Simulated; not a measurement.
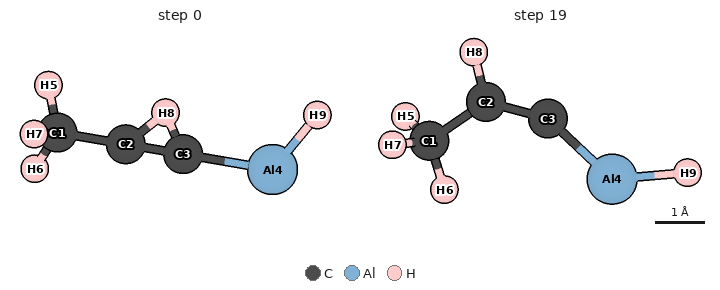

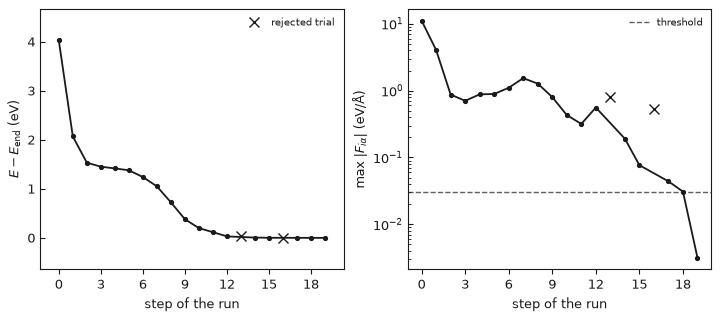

First and last geometry of a relaxation of C₃H₅Al, with the history of the run. A ball-and-stick model, seen at a tilt.



These are results of RKS PBE-D4/def2-SVP, not measurements. (force threshold 0.03 eV/Å; at most 250 steps)

**Did the run converge, and what did it change?**

It converged. After 17 accepted moves (19 points after the start) the energy has fallen by 4.028 eV. Largest force component: 11 eV/Å at the start, 0.0032 eV/Å at the end. The line search rejected the trial steps at points 13, 16 of the run, counted from 0. H8 moves most after the best rigid fit: 1.79 Å. By element the largest moves are H 1.79 Å, C 0.92 Å, Al 0.50 Å. Some distances before and after: C3–H8 0.958 → 2.084 Å, C2–C3 1.215 → 1.335 Å, C1–C2 1.447 → 1.506 Å, C2–H8 1.060 → 1.116 Å. Bonds break, among them: C3–H8 (0.96 → 2.08 Å). Among the angles between lasting bonds that change: C3–C2–H8 49.2° → 116.2°, C1–C2–C3 179.9° → 129.4°, C2–C3–Al4 179.9° → 149.7°.

A run of the calculation behind this (9 atoms in its input) took 26 s (wall time) on 2 threads of Arm Neoverse V1. Command: `dft run in.yaml --threads 2 --pin off --events-out ev --progress --plain --max-ram 4352MiB`. The host was shared, and the program was a development build.
